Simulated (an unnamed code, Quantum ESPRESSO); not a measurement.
# AlP(110), H on both faces: the gap along the path at a withheld member of a series

How the rows were computed: Quantum ESPRESSO 7.5, PBE, GBRV ultrasoft. All atoms relax in a periodic cell with 16 Å of vacuum in the starting cell; runs with a sawtooth field of 0 and 0.1 V/Å and a dipole correction follow on the relaxed atoms, and bands along a path. Fermi-Dirac smearing of 0.002 Ry. The slabs take the lattice constants of the bulk relaxed by the same program. The series steps the number of layers.

```
number of layers  gap along the path (eV)
        3 layers                    2.519
        4 layers                    2.333
        5 layers                    2.063
        6 layers                    2.057
        7 layers                    1.892
        8 layers                    1.914
        9 layers                    1.810
```

To predict: What is the gap along the path at 11 layers?

By hand: The rows at 8 layers and 9 layers give a slope of (1.810 − (1.914))/(9 − (8)) = −0.104, so a straight line gives 1.602 eV. A parabola through these and the row at 7 layers gives 1.224 eV.

**The withheld run.** 1.761 eV. The line misses by −0.159 and the parabola by −0.537 eV. The line does better here.

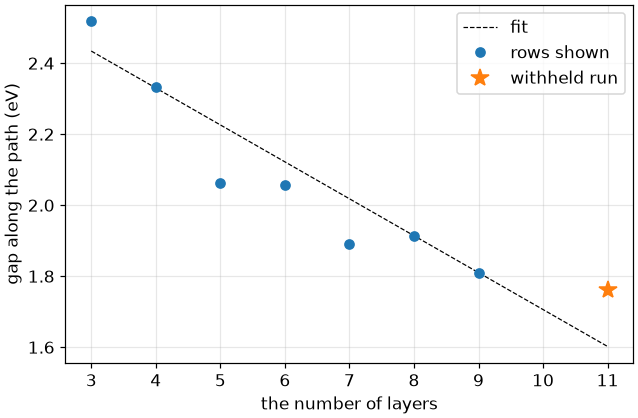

The rows shown, the fit and the withheld run.

Caveats: Semilocal gaps are too small; no spin-orbit coupling; every broken bond is capped, which crowds large atoms; the ions are held in the field.

Measured cost of this study's runs, whether or not they are used above (PBE, 10 to 26 atoms), all on 4 MPI ranks of Arm Neoverse V1, shared host:

| program | run | k-mesh | cutoff | runs | wall time |
| --- | --- | --- | --- | --- | --- |
| Quantum ESPRESSO's pw.x | relaxation of atoms | 4×4×1 | 40 Ry | 8 | 3.7 to 38 min each |
| Quantum ESPRESSO's pw.x | SCF | 4×4×1 | 40 Ry | 16 | 22 s to 3.8 min each |
| Quantum ESPRESSO's pp.x | post-processing | – | – | 16 | 1.2 to 1.5 s each |
| Quantum ESPRESSO's pw.x | bands at fixed density | – | 40 Ry | 8 | 1.9 to 15 min each |

Each time is that of one step. Some steps read the files of earlier runs, which need not all be listed here.

[Logs are printed without paths, hosts, clocks, repeated set-up lines and the standing remarks that a program may print on its own settings, such as how far it seeks lower states.]
